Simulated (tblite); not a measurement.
Run report: C2HF3O, polarizability calculation

C2HF3O, computed with GFN1-xTB, R-SCC (tblite 0.8.0).

The geometry comes from this level: PBE0-D4/def2-TZVP.

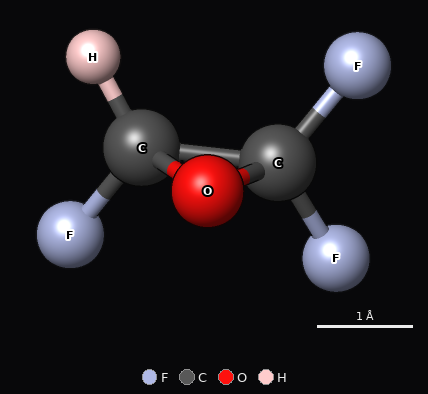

**Figure 1.** The input geometry (ball-and-stick view, seen at a tilt). Bond lengths as drawn: C–C 1.45 Å, C–F 1.32 to 1.33 Å, C–H 1.09 Å and C–O 1.37 to 1.42 Å.

### Summary

```tsv
quantity	value
outcome	converged
total energy	−24.856539 hartree
basis functions	26
largest force	0.817 eV/Å
HOMO	−13.98 eV
LUMO	−4.50 eV
dipole moment	2.58 D
hardware	1 thread of Intel Xeon @ 2.50GHz (Skylake/Cascade Lake), 189 GiB of memory available, shared host
wall time	0.77 s
peak memory	0.068 GiB
```

### The input (run.py)
```python
import json
import numpy as np
from tblite.interface import Calculator
from tblite.library import ffi
from tblite.interface import symbols_to_numbers

symbols = list(map(str, np.loadtxt("start.xyz", skiprows=2, usecols=0, dtype=str, ndmin=1)))
numbers = np.array(symbols_to_numbers(symbols))
positions = np.loadtxt("start.xyz", skiprows=2, usecols=(1, 2, 3), ndmin=2) / 0.529177210903

def dipole(field):
    tb = Calculator("GFN1-xTB", numbers, positions, charge=0, uhf=0)
    tb.set("verbosity", 0)
    tb.set("accuracy", 0.01)
    tb.add("electric-field", ffi.new("double[3]", list(field)))
    return tb.singlepoint()

F = 0.001  # field step, atomic units
sp = dipole([0.0, 0.0, 0.0])
alpha = np.array([(dipole(F * v).get('dipole') - dipole(-F * v).get('dipole')) / (2 * F) for v in np.eye(3)])
print(f"E = {sp.get('energy'):.8f} Eh")
print("polarizability tensor (bohr^3)")
for row in alpha:
    print("".join(f"{v:12.4f}" for v in row))
w = np.linalg.eigvalsh((alpha + alpha.T) / 2)
print("principal values", np.round(w, 3), " isotropic %.3f" % w.mean())
out = {k: np.asarray(sp.get(k)).tolist() for k in ("energy", "gradient", "charges", "dipole", "orbital-energies", "orbital-occupations")}
out.update(symbols=symbols, positions=(positions * 0.529177210903).tolist(), alpha=alpha.tolist())
json.dump(out, open("results.json", "w"))
```

### File start.xyz
```
7
start geometry
F     -0.633400    -1.685800     0.231100
C     -0.181400    -0.473900     0.556500
O      1.148600    -0.190200     0.135600
C      0.132100     0.478800    -0.484100
F     -0.069200     0.209600    -1.763100
F      0.091600     1.791700    -0.299600
H     -0.427000    -0.198200     1.577800
```

Launch command:
```bash
python run.py
```

### Output
```
E = -24.85653854 Eh
polarizability tensor (bohr^3)
      9.1052      2.1342     -0.4753
      2.1341     15.7595     -2.0079
     -0.4754     -2.0079     14.3825
principal values [ 8.477 13.095 17.675]  isotropic 13.082
```

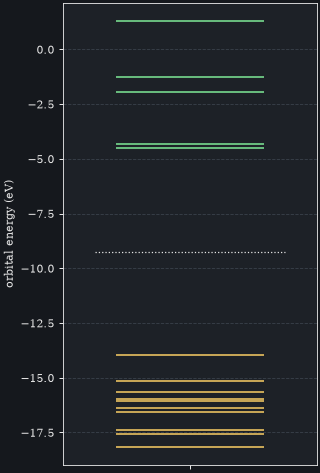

**Figure 2.** Orbital energies near the frontier; the dotted line parts filled from empty levels, and levels within 0.02 eV of each other stand side by side. Highest filled −13.98 eV, lowest empty −4.50 eV, 9.48 eV apart.

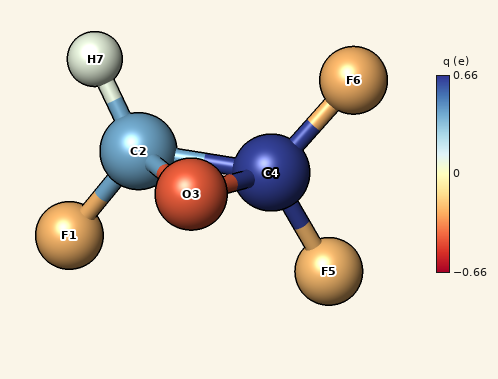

**Figure 3.** Mulliken charges, as the colour of each atom (ball-and-stick view, seen at a tilt; atoms are numbered from 1 in the order of the input). By element: F −0.23 to −0.22, C +0.40 to +0.63, O −0.42 and H +0.08 e.
